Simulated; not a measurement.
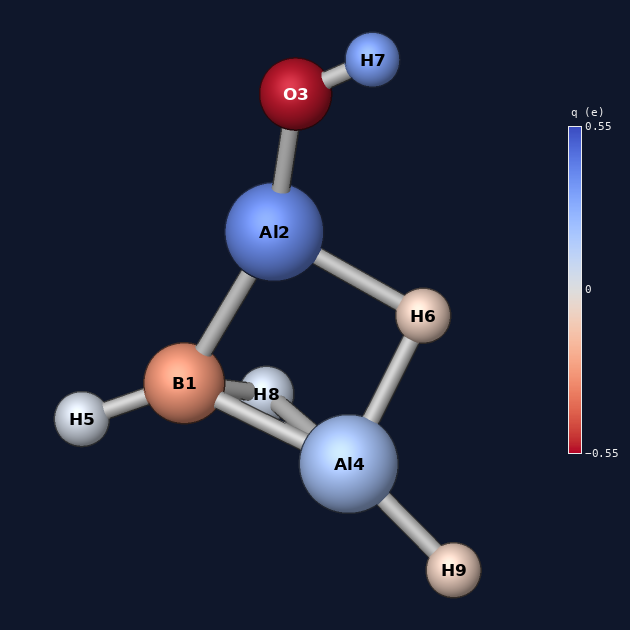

Atoms are coloured by their Mulliken charges. Computed geometry: PBE0-D4/def2-TZVP optimisation. No frequency run is at hand to confirm it as a minimum. Level of theory: RKS PBE0-D4/def2-TZVP.

Give the Mulliken charges atom by atom.

```json
{"atom": "B1", "value (e)": "−0.28"}
{"atom": "Al2", "value (e)": "0.38"}
{"atom": "O3", "value (e)": "−0.53"}
{"atom": "Al4", "value (e)": "0.18"}
{"atom": "H5", "value (e)": "0.04"}
{"atom": "H6", "value (e)": "−0.09"}
{"atom": "H7", "value (e)": "0.32"}
{"atom": "H8", "value (e)": "0.06"}
{"atom": "H9", "value (e)": "−0.09"}
```

Mulliken values depend strongly on the basis set and can even reverse the polarity of a bond.

The PBE0-D4/def2-TZVP run behind this (9 atoms in its input) took 37 s of wall time on 2 threads of Arm Neoverse V1. The host was shared, and the program was a development build.
